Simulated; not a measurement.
# AlN (P6_3mc):Mg_Al-H (0), local modes and isotope shifts

Which modes are local to Mg_Al-H in AlN (P6_3mc), and how do they shift with mass?

Calculated with an electronic-structure code; plane-wave PAW DFT, LDA; finite-displacement force constants among the atoms nearest to a defect, the others at rest.

## 1. Starting point

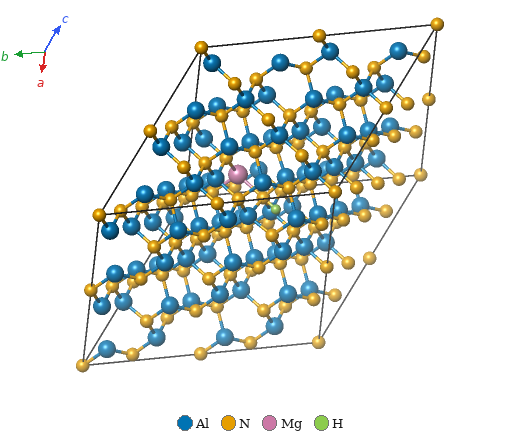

The cell as given, from a free direction (aluminium blue, nitrogen orange, magnesium pink, hydrogen green). Bonds to atoms that aren't drawn are left out. Some periodic images of atoms are drawn too.

The cell holds 129 atoms: 63 Al, 64 N, 1 Mg and 1 H. Cell: a = 14.568 Å, b = 14.568 Å, c = 11.658 Å, α = 125.1°, β = 125.1°, γ = 94.5°. It derives from AlN (space group P6_3mc). Nearest the centre at fractional (0.553, 0.386, 0.500): N94 at 0.27 Å, H129 at 1.31 Å, Mg117 at 1.85 Å, Al8 at 2.00 Å, Al86 at 2.00 Å, Al20 at 2.02 Å, N90 at 3.06 Å, N89 at 3.07 Å.

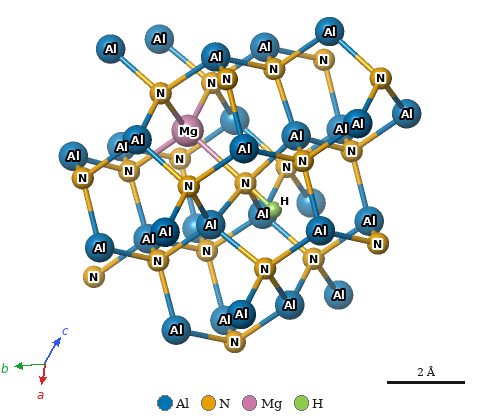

The atoms within 5 Å of the centre.

The cell's shortest repeat is 11.7 Å.

## 2. Vibrational modes, charge 0

Displacing only the atoms next to the defect is far cheaper than the whole cell and serves for modes that stay there; each atom costs up to six self-consistent solves.

The 5 atoms nearest to the defect's starting centre are displaced in turn, the others stay at rest.

The choice cuts a shell of neighbours at 2.02 Å, so modes on the outermost atoms depend on the cut, which can also split degenerate modes.

The input, phon.q0/input.yaml:

```yaml
crystal:
  lattice:
    - [-9.26631342, 5.34990855, 9.8865429]
    - [9.26631342, -5.34990855, 9.8865429]
    - [3.08877114, 5.34990855, -9.8865429]
  atoms:
    - { symbol: Al, position: [0.2053361506, 0.04004069278, -0.0011996735] }
    - { symbol: Al, position: [0.20708809029, 0.29163878962, 0.25105668989] }
    - { symbol: Al, position: [0.45806857422, 0.0404891349, 0.25131183568] }
    - { symbol: Al, position: [0.45794908102, 0.29149965924, -0.00044384792] }
    - { symbol: Al, position: [0.16395607335, 0.08155775816, 0.24909610111] }
    - { symbol: Al, position: [0.16483187175, 0.3330219982, -0.00076460904] }
    - { symbol: Al, position: [0.41621401469, 0.08254134672, -0.00088727388] }
    - { symbol: Al, position: [0.40913043752, 0.33398493969, 0.23846995706] }
    - { symbol: "N", position: [0.0114953435, 0.17878203386, 0.00061696588] }
    - { symbol: "N", position: [0.01151879134, 0.42857945039, 0.2506496535] }
    - { symbol: "N", position: [0.25981397837, 0.17779685467, 0.24995451495] }
    - { symbol: "N", position: [0.26147671441, 0.42866405239, 0.00050868561] }
    - { symbol: "N", position: [0.05235291174, 0.13622085478, 0.250077336] }
    - { symbol: "N", position: [0.05342592915, 0.38706873871, 0.00104962974] }
    - { symbol: "N", position: [0.30338338693, 0.13732550575, 0.00119689564] }
    - { symbol: "N", position: [0.30196455548, 0.38773332847, 0.25026707015] }
    - { symbol: Al, position: [0.20741363298, 0.04131124008, 0.50001184132] }
    - { symbol: Al, position: [0.20734901626, 0.29127835297, 0.75025984167] }
    - { symbol: Al, position: [0.45775841745, 0.04110498422, 0.75068482221] }
    - { symbol: Al, position: [0.45170872488, 0.28638501512, 0.50333368798] }
    - { symbol: Al, position: [0.16533500968, 0.08235935101, 0.74910910058] }
    - { symbol: Al, position: [0.16522633442, 0.33229896107, 0.49993979352] }
    - { symbol: Al, position: [0.41600074185, 0.08174264133, 0.50122532517] }
    - { symbol: Al, position: [0.4165173819, 0.33428606047, 0.7525628075] }
    - { symbol: "N", position: [0.0113545766, 0.17846537982, 0.5004165941] }
    - { symbol: "N", position: [0.01166852092, 0.42880543548, 0.75063203771] }
    - { symbol: "N", position: [0.26179910052, 0.17888315459, 0.75087301304] }
    - { symbol: "N", position: [0.25974436003, 0.42747966369, 0.49940793701] }
    - { symbol: "N", position: [0.05347386213, 0.13699796494, 0.75087170924] }
    - { symbol: "N", position: [0.0531731766, 0.38690634508, 0.50081143098] }
    - { symbol: "N", position: [0.30442108982, 0.13809641548, 0.5015784719] }
    - { symbol: "N", position: [0.30315363253, 0.38694569069, 0.75082152243] }
    - { symbol: Al, position: [0.20791997065, 0.54171344534, 0.0007220945] }
    - { symbol: Al, position: [0.20786097652, 0.79141000967, 0.25064352821] }
    - { symbol: Al, position: [0.45814908484, 0.54328651612, 0.25120105005] }
    - { symbol: Al, position: [0.45812608547, 0.7916059334, 0.00076994207] }
    - { symbol: Al, position: [0.16668648909, 0.58348384255, 0.25096185058] }
    - { symbol: Al, position: [0.16683389179, 0.83364777598, 0.00127581493] }
    - { symbol: Al, position: [0.41615350111, 0.58333591754, 0.0008633355] }
    - { symbol: Al, position: [0.4162978615, 0.83278998227, 0.25068594557] }
    - { symbol: "N", position: [0.01240672131, 0.67870781326, 0.00080908089] }
    - { symbol: "N", position: [0.01180746015, 0.92847798541, 0.25020890843] }
    - { symbol: "N", position: [0.26191618391, 0.67885373549, 0.25053973659] }
    - { symbol: "N", position: [0.26261825353, 0.92978746776, 0.00168334846] }
    - { symbol: "N", position: [0.055594257, 0.63734789251, 0.25287043046] }
    - { symbol: "N", position: [0.05462243898, 0.88728256247, 0.0012879756] }
    - { symbol: "N", position: [0.30322173669, 0.63682522075, 0.00044040005] }
    - { symbol: "N", position: [0.3035976424, 0.88665742608, 0.25052627937] }
    - { symbol: Al, position: [0.20770897684, 0.5414958869, 0.50040008454] }
    - { symbol: Al, position: [0.20828395279, 0.79183446005, 0.75087706393] }
    - { symbol: Al, position: [0.45673964388, 0.54316499928, 0.75075089503] }
    - { symbol: Al, position: [0.4580129553, 0.79175935132, 0.50088091312] }
    - { symbol: Al, position: [0.16666052052, 0.58319581914, 0.75058958591] }
    - { symbol: Al, position: [0.16605482987, 0.83299303683, 0.50055689473] }
    - { symbol: Al, position: [0.41572132651, 0.58512236365, 0.50221993943] }
    - { symbol: Al, position: [0.41615441067, 0.83278665357, 0.75059795556] }
    - { symbol: "N", position: [0.01253694757, 0.67932073113, 0.50090179489] }
    - { symbol: "N", position: [0.01070407899, 0.92813638305, 0.75011868519] }
    - { symbol: "N", position: [0.26197693909, 0.67905860511, 0.75090632263] }
    - { symbol: "N", position: [0.26188656096, 0.92909338719, 0.50089230239] }
    - { symbol: "N", position: [0.05444606334, 0.63774598355, 0.75090651228] }
    - { symbol: "N", position: [0.05462696425, 0.88804374704, 0.502948038] }
    - { symbol: "N", position: [0.30174632147, 0.63710411696, 0.4993055192] }
    - { symbol: "N", position: [0.30398902867, 0.88757400701, 0.75134381669] }
    - { symbol: Al, position: [0.70770640925, 0.04086375115, 0.00021741027] }
    - { symbol: Al, position: [0.70851133398, 0.29153203671, 0.24999411789] }
    - { symbol: Al, position: [0.95649229787, 0.04010500504, 0.24924976732] }
    - { symbol: Al, position: [0.95777723503, 0.29156522697, 0.001050553] }
    - { symbol: Al, position: [0.66646035192, 0.08239723357, 0.250126789] }
    - { symbol: Al, position: [0.66648052159, 0.3329322155, 0.00086492278] }
    - { symbol: Al, position: [0.91579711461, 0.08282418577, 0.00026036577] }
    - { symbol: Al, position: [0.91643585288, 0.33297422861, 0.25064043324] }
    - { symbol: "N", position: [0.51208452584, 0.17934485247, 0.00134044761] }
    - { symbol: "N", position: [0.51208166033, 0.42978176201, 0.24999025808] }
    - { symbol: "N", position: [0.76150480929, 0.17869886469, 0.25059333242] }
    - { symbol: "N", position: [0.76165013044, 0.42785505069, 0.00097539341] }
    - { symbol: "N", position: [0.55408652792, 0.1375426474, 0.2518424228] }
    - { symbol: "N", position: [0.55372793275, 0.38709211811, 0.00069497393] }
    - { symbol: "N", position: [0.80337932788, 0.1369469776, 0.00084062407] }
    - { symbol: "N", position: [0.80394411212, 0.38704490419, 0.2508556299] }
    - { symbol: Al, position: [0.70807533577, 0.04158842065, 0.50097731958] }
    - { symbol: Al, position: [0.70820727569, 0.29166926852, 0.75198834442] }
    - { symbol: Al, position: [0.95733540427, 0.04112544946, 0.75042282127] }
    - { symbol: Al, position: [0.95771423811, 0.29130295309, 0.50051295229] }
    - { symbol: Al, position: [0.66640500245, 0.08300839538, 0.75096567098] }
    - { symbol: Al, position: [0.67741745416, 0.33419599177, 0.50667368641] }
    - { symbol: Al, position: [0.91568499, 0.08211698787, 0.49947874362] }
    - { symbol: Al, position: [0.91771603937, 0.33324350035, 0.75204927783] }
    - { symbol: "N", position: [0.51139759986, 0.17763532893, 0.50143666509] }
    - { symbol: "N", position: [0.51302140348, 0.43122366837, 0.75390788114] }
    - { symbol: "N", position: [0.76165770774, 0.17862965182, 0.75069118021] }
    - { symbol: "N", position: [0.76356839542, 0.42993387488, 0.5014045346] }
    - { symbol: "N", position: [0.55360373056, 0.13664168087, 0.75139177808] }
    - { symbol: "N", position: [0.53656423625, 0.35805396482, 0.46483172195] }
    - { symbol: "N", position: [0.80367786014, 0.13724219976, 0.5010325868] }
    - { symbol: "N", position: [0.80563645566, 0.38772018699, 0.75383527138] }
    - { symbol: Al, position: [0.71085923305, 0.54341165639, 0.00454731054] }
    - { symbol: Al, position: [0.70768836908, 0.79141923833, 0.24999969069] }
    - { symbol: Al, position: [0.95835399698, 0.54170567938, 0.25073225574] }
    - { symbol: Al, position: [0.95641214161, 0.79010475631, -0.00200448447] }
    - { symbol: Al, position: [0.66644975417, 0.58356553231, 0.25029937325] }
    - { symbol: Al, position: [0.66435918016, 0.8313389026, -0.00219336929] }
    - { symbol: Al, position: [0.91886215122, 0.58513050854, 0.00512438223] }
    - { symbol: Al, position: [0.91613710434, 0.83156928404, 0.24965893491] }
    - { symbol: "N", position: [0.51134430138, 0.67909445284, 0.00184873482] }
    - { symbol: "N", position: [0.51188035421, 0.92858915056, 0.25099013247] }
    - { symbol: "N", position: [0.76166193542, 0.67936433027, 0.25157855649] }
    - { symbol: "N", position: [0.76095954006, 0.92800943327, -0.00049441229] }
    - { symbol: "N", position: [0.55366244176, 0.63730280273, 0.2507102473] }
    - { symbol: "N", position: [0.5534349593, 0.88800990506, 0.00178318135] }
    - { symbol: "N", position: [0.81150239767, 0.63852695491, 0.01388900762] }
    - { symbol: "N", position: [0.8033186905, 0.88653617887, 0.24978139722] }
    - { symbol: Al, position: [0.70974979693, 0.54338618695, 0.50064250814] }
    - { symbol: Al, position: [0.70784960181, 0.79045120449, 0.74949467799] }
    - { symbol: Al, position: [0.96028158711, 0.54347936709, 0.75287379209] }
    - { symbol: Al, position: [0.95762118233, 0.79156615987, 0.50056745459] }
    - { symbol: Mg, position: [0.6635189901, 0.57942938261, 0.74744603907] }
    - { symbol: Al, position: [0.66652477929, 0.83361125099, 0.50076333979] }
    - { symbol: Al, position: [0.9171507347, 0.58342536129, 0.50022639369] }
    - { symbol: Al, position: [0.91472141072, 0.83167447914, 0.74995748024] }
    - { symbol: "N", position: [0.51105819207, 0.67873889471, 0.49979609404] }
    - { symbol: "N", position: [0.51156274532, 0.92862892711, 0.7507066956] }
    - { symbol: "N", position: [0.76533865406, 0.68118683365, 0.74665934185] }
    - { symbol: "N", position: [0.76170239062, 0.92897315368, 0.50032418075] }
    - { symbol: "N", position: [0.54494012211, 0.63823041166, 0.74760012186] }
    - { symbol: "N", position: [0.55353594026, 0.88711214086, 0.50070934213] }
    - { symbol: "N", position: [0.80407081813, 0.63636135691, 0.49792134988] }
    - { symbol: "N", position: [0.803237827, 0.88771718033, 0.75014845239] }
    - { symbol: H, position: [0.47443063955, 0.2491745512, 0.32440917476] }
  host:
    repeats: [2, 2, 2]
    atoms:
      - { symbol: Al, position: [0.41517044, 0.08183711, 0.0] }
      - { symbol: Al, position: [0.41517044, 0.58183711, 0.5] }
      # ... 14 more atoms of the perfect host
basis:
  ecutwfc: 420
  xc_grid: 2
hamiltonian:
  xc: lda
kpoints:
  mp_grid: { grid: [1, 1, 1] }
scf:
  occupations: { method: fermi_dirac, width: 0.01 }
  max_iter: 100
output: {}
checkpoint:
  read: "../q0.relax_smeared.run"
  write: "../phon.q0.run"
  compress: false
  write_wavefunctions: false
  write_every: 100000
phonons:
  supercell: [1, 1, 1]
  displaced_sites: [7, 85, 93, 116, 128]
```

Launch:

```sh
$ dft run input.yaml --threads 4 --pin off --max-ram 7536MiB --backend cpu --events-out ev --progress --plain --runs-dir out
```

Numbers of over 12 decimals in the logs are rounded to 6 here.

What it wrote:

```text
[... repeated set-up lines and file paths are left out, and long positions are rounded to six places ...]
Engine: dft, x86_64-unknown-linux-gnu
Pseudopotentials: kind: paw
Pseudopotential: Al, paw, valence charge 3, recommended cutoff 420 eV (normal), Al.paw
Pseudopotential: N, paw, valence charge 5, recommended cutoff 420 eV (normal), N.paw
Pseudopotential: Mg, paw, valence charge 10, recommended cutoff 420 eV (normal), Mg.paw
Pseudopotential: H, paw, valence charge 1, recommended cutoff 420 eV (normal), H.paw
Functional definition: SPW92
  exchange = slater_x
  correlation = pw_c
Crystal: 129 atoms, lattice volume = 1306.973 Å³
Basis set: ecut = 420 eV, 25531 PW (Γ), exchange–correlation on 200×200×160 points (8 copies of the dense FFT grid, shifted against one another)
Bands: 389, of which v1, the nominal top of the filled ones, is band 260 counted from 1 (259 counted from 0)
Symmetry: 1 space group operations
k-points: 1
Non-local potential: Al, projectors of the file, l = 0: 2, l = 1: 2, l = 2: 1
Non-local potential: N, projectors of the file, l = 0: 2, l = 1: 2, l = 2: 1
Non-local potential: Mg, projectors of the file, l = 0: 3, l = 1: 2, l = 2: 1
Non-local potential: H, projectors of the file, l = 0: 2, l = 1: 1
PAW form: soft (Blöchl's): semilocal exchange-correlation on the pseudo side does not see the compensation charge
PAW frozen core: Al, regenerated for the run's functional, and the local potential with it (the file was generated under x = pbe(κ = 0.804, μ = 0.219515), c = pbe(β = 0.066725))
[...]
[... 11 atoms left out ...]
  atom  86  Al    -0.00020482    -0.00075870    -0.00017593
  [... 2 atoms left out ...]
  atom  89  N      0.00048760    -0.00011643     0.00095375
  atom  90  N     -0.00023926     0.00011294     0.00024668
  [... 3 atoms left out ...]
  atom  94  N     -0.00133176    -0.00050640     0.00070433
  [... 22 atoms left out ...]
  atom 117  Mg     0.00027758     0.00045616    -0.00057944
  [... 11 atoms left out ...]
  atom 129  H     -0.00005061    -0.00024466    -0.00052331
  max |Σ_I F_I| component: 7.29e-7 eV/Å
--- Band table (eV) ---
  k-point 0: bands = ["-64.6736", "-32.1564", "-32.0975", "-32.0870", [... 381 left out ...] "17.5390", "17.7858", "17.8141", "17.9233"]
--- Phonons: 30 displaced members + reference (amplitude 0.0025 Å, Σ member SCF iterations 180) ---
  symmetry images taken by strict's conditions (phonons.symmetry_images: auto; settled by no image being taken that strict refuses)
  force constants formed among 5 of 129 sites (Al 7, Al 85, N 93, Mg 116, H 128); the other 124 at rest. The modes move the named sites alone.
  the frequencies, the zero-point energy and the sums are of the block with the acoustic sum rule laid on its rows. Row sums over every site: 2.9e-4 eV/Å² at the most
  transpose residual: 2.9e-4 eV/Å²
  largest component of a force at the reference: 1.3e-3 eV/Å on a named site, 1.3e-3 eV/Å on a site at rest
  frequencies among the named sites at Γ of the cell (cm⁻¹): 305.65 324.77 380.26 417.51 430.35 441.47 446.77 485.77 493.16 526.62 593.36 634.53 977.54 983.91 3097.93
  unstable modes among the named sites: 0
  frequencies as built, with no sum rule (cm⁻¹): 305.64 324.77 380.26 417.51 430.35 441.46 446.77 485.77 493.16 526.62 593.36 634.53 977.54 983.90 3097.92
  zero-point energy: 0.653371 eV/cell   skipped modes (ω ≤ 0): 0
  not written: the harmonic force-constant file, the file of eigenvectors (these modes' are written with the force constants), the density of states and the dispersion, which are of every site
[key lines of the parts left out:]
SCF converged after 4 iterations
Free energy (F): -58351.903595 eV
Fermi energy:    9.366532 eV
```

Wall time 1.8 min (4 threads of AMD EPYC 9R45, shared host); peak memory 1.9 GiB.

Frequencies (cm⁻¹): 306, 325, 380, 418, 430, 441, 447, 486, 493, 527, 593, 635, 978, 984, 3098.

The highest modes, neighbours within 0.3 cm⁻¹ together, with the atoms that hold the largest share of the mass-weighted motion:

```csv
mode (cm⁻¹),modes,mostly on,share
3098,1,H129,0.94
984,1,H129,0.92
978,1,H129,0.96
635,1,N94,0.80
593,1,N94,0.73
527,1,N94 and 2 Al,0.92
493,1,2 Al atoms,0.82
486,1,2 Al atoms,0.97
447,1,2 Al atoms,0.58
441,1,2 Al atoms,0.80
430,1,2 Al atoms,0.68
418,1,Mg117,0.79
```

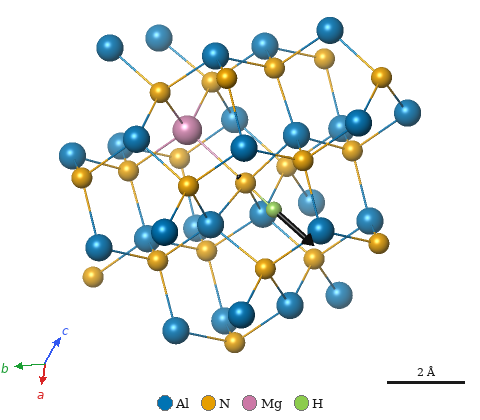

Displacements in the mode at 3098 cm⁻¹; arrows are exaggerated.

The same force constants with one atom's mass changed (harmonic; one of equivalent atoms and modes; a selection: the three modes with most weight on each atom were tried, and rows pass where the shift fits the atom's share). 0.113 u is the muon, whose zero-point motion makes the harmonic value poor.

| atom | mass (u) | new mass (u) | mode (cm⁻¹) | with the new mass (cm⁻¹) | old over new |
| --- | --- | --- | --- | --- | --- |
| H129 | 1.008 | 0.113 | 3098 | 8977 | 0.345 |
| H129 | 1.008 | 0.113 | 984 | 2848 | 0.346 |
| H129 | 1.008 | 0.113 | 978 | 2872 | 0.340 |
| H129 | 1.008 | 2.014 | 3098 | 2262 | 1.370 |
| H129 | 1.008 | 2.014 | 984 | 727 | 1.353 |
| H129 | 1.008 | 2.014 | 978 | 714 | 1.370 |
| H129 | 1.008 | 3.016 | 3098 | 1906 | 1.625 |
| H129 | 1.008 | 3.016 | 984 | 626 | 1.571 |
| H129 | 1.008 | 3.016 | 978 | 624 | 1.566 |
| Mg117 | 24.305 | 25.983 | 418 | 406 | 1.029 |
| Mg117 | 24.305 | 25.983 | 380 | 368 | 1.032 |
| Mg117 | 24.305 | 25.983 | 306 | 297 | 1.029 |
| N94 | 14.007 | 15.000 | 634 | 618 | 1.027 |
| N94 | 14.007 | 15.000 | 593 | 579 | 1.024 |
| N94 | 14.007 | 15.000 | 527 | 520 | 1.013 |

## 3. Results

```
atoms displaced      : 5
highest modes        : 3098, 984, 978, 635 cm⁻¹
highest mode lies on : H129, share 0.94
```

What this shows: The highest mode among the displaced atoms lies at 3098 cm⁻¹, with a share of 0.94 on H129. More than 3 % above the host's highest zone-centre mode (945 cm⁻¹, from a linear-response run of the host's unit cell, which may be at another functional or a lower cutoff, so it is good to some per cent) lie 3098 cm⁻¹ (H129), 984 cm⁻¹ (H129), 978 cm⁻¹ (H129). A mode above the host's spectrum can't spread into the crystal, and holding atoms can only lower the highest mode, so that one is local unless the host has higher modes off the zone centre. In the relaxed cell the nearest neighbours of H129 are N94 at 1.05 Å, Al8 at 1.99 Å and Al86 at 1.99 Å. Deuterium moves the 3098 cm⁻¹ mode to 2262 cm⁻¹, a ratio of 1.370 against √2 = 1.414 for a hydrogen on a fixed wall. These values are harmonic: anharmonicity lowers a free stretch of hydrogen by some per cent, and for hydrogen in a short hydrogen bond or a bridge it is much larger. Limits: harmonic modes at zero temperature, the far atoms held, one cell of 129 atoms sampled at the zone centre, and LDA's own bond lengths, which move frequencies by a few per cent.

[Logs are printed without paths, hosts, clocks, repeated set-up lines and the standing remarks that a program may print on its own settings, such as how far it seeks lower states.]

[Hosts, paths, dates, database ids (printed as entryN), source tags and the programs' standing remarks are cut or masked in the printed files.]

[For some hosts the program warned that the k-mesh of the response run may be too coarse for force constants and the static dielectric constant; such warnings are not shown here.]
